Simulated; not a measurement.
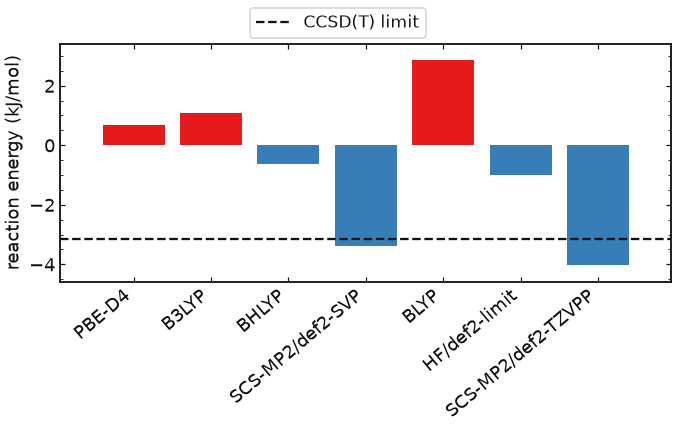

Electronic reaction energy of C₂H₃BrO (BrC1CO1) + H₂Se ([SeH2]) → C₂H₄OSe ([SeH]C1CO1) + HBr (Br) (SMILES in brackets) at several levels (functionals in def2-TZVPP unless a basis is named), isolated molecules at PBE0-D4 triple-zeta geometries, minima by their frequencies, no zero-point or thermal terms. The line is frozen-core CCSD(T) at the basis limit (MP2 extrapolated from triple and quadruple zeta, plus CCSD(T) less MP2 in a smaller set). No dispersion term is added to B3LYP, BHLYP and BLYP. The distance of SCS-MP2/def2-SVP and SCS-MP2/def2-TZVPP to the limit includes basis error.

**Which level comes closest to the line (CCSD(T) limit), and which misses most?**

Closest SCS-MP2/def2-SVP (−3.4 kJ/mol), against −3.2 kJ/mol; farthest BLYP (2.9 kJ/mol).

**What do zero-point energy and temperature add?**

Zero-point change −0.6 kJ/mol; at 298.15 K and 1 bar the CCSD(T) limit plus thermal terms gives an enthalpy of reaction of −2.8 and a free energy of −1.6 kJ/mol (harmonic PBE0-D4 modes, ideal gas).

Caveats: no scalar relativity up to krypton; outer-core shells are correlated without core-valence functions, which makes the correlated values less sure.
